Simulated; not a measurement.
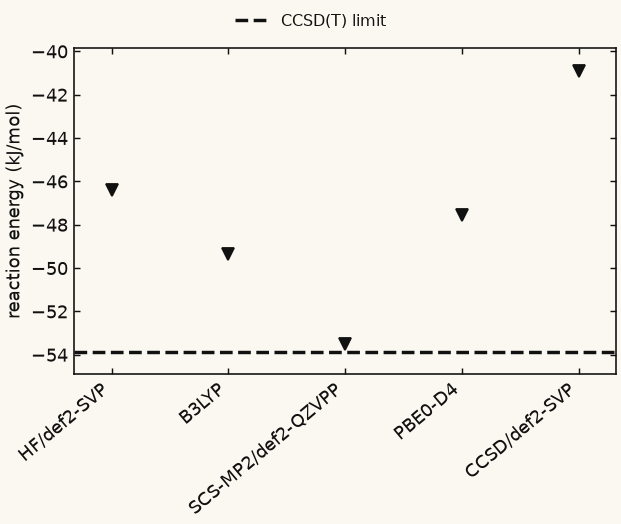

Electronic reaction energy of Ge₂H₆O ([OH][GeH2][GeH3]) + CH₈GeSi (C[SiH2][GeH3]) → CH₈Ge₂ ([CH3][GeH2][GeH3]) + GeSiH₆O (O[SiH2][GeH3]) (SMILES in brackets) at several levels (functionals in def2-TZVPP unless a basis is named), isolated molecules at PBE0-D4 triple-zeta geometries, minima by their frequencies, no zero-point or thermal terms. The line is frozen-core CCSD(T) at the basis limit (MP2 extrapolated from triple and quadruple zeta, plus CCSD(T) less MP2 in a smaller set). No dispersion term is added to B3LYP. The distance of HF/def2-SVP, SCS-MP2/def2-QZVPP and CCSD/def2-SVP to the limit includes basis error.

**Which level comes closest to the line (CCSD(T) limit), and which misses most?**

Closest SCS-MP2/def2-QZVPP (−53.5 kJ/mol), against −53.9 kJ/mol; farthest CCSD/def2-SVP (−40.9 kJ/mol).

**Give the values.**

```tsv
level	kJ/mol	less CCSD(T) limit
HF/def2-SVP	−46.4	7.5
B3LYP	−49.4	4.5
SCS-MP2/def2-QZVPP	−53.5	0.4
PBE0-D4	−47.5	6.3
CCSD/def2-SVP	−40.9	13.0
CCSD(T) limit	−53.9	0.0
```

Known limits of this run: no scalar relativity up to krypton; outer-core shells are correlated without core-valence functions, which makes the correlated values less sure.
